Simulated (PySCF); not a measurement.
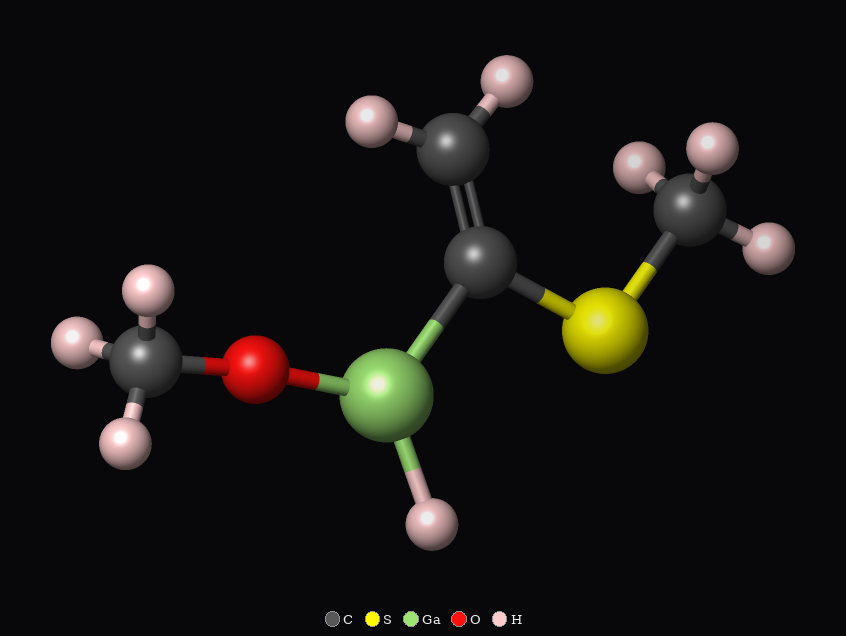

The geometry was computed by an optimisation with GFN2-xTB. No frequency run is at hand to confirm it as a minimum. Level of theory: ωB97X-D/def2-SVPD, gas phase (PySCF 2.14.0). Excitations: vertical, linear response.

Computed properties:

The species is C4H9GaOS (`C=[C](SC)[GaH][O]C`).
- dipole moment: 1.35 D
- HOMO energy (Kohn–Sham orbital): −8.01 eV
- LUMO energy (Kohn–Sham orbital): 0.62 eV
- HOMO–LUMO gap: 8.63 eV
- mean static polarisability: 104.2 bohr³
- lowest vertical singlet excitation: 4.76 eV
- its oscillator strength: 0.049
- brightest of the 8 lowest singlets: 6.28 eV
- its oscillator strength: 0.19

The geometry is semi-empirical. Around Ga such bond lengths and angles can be off by a tenth of an ångström or more and by several degrees, and values that hang on the shape move with them.

Time and hardware: the TDDFT wB97X-D/def2-SVPD run behind this (16 atoms in its input) needed 2 min of wall time on one thread of Arm Neoverse N1, with a peak memory of 1 GiB. The host was shared with other jobs.
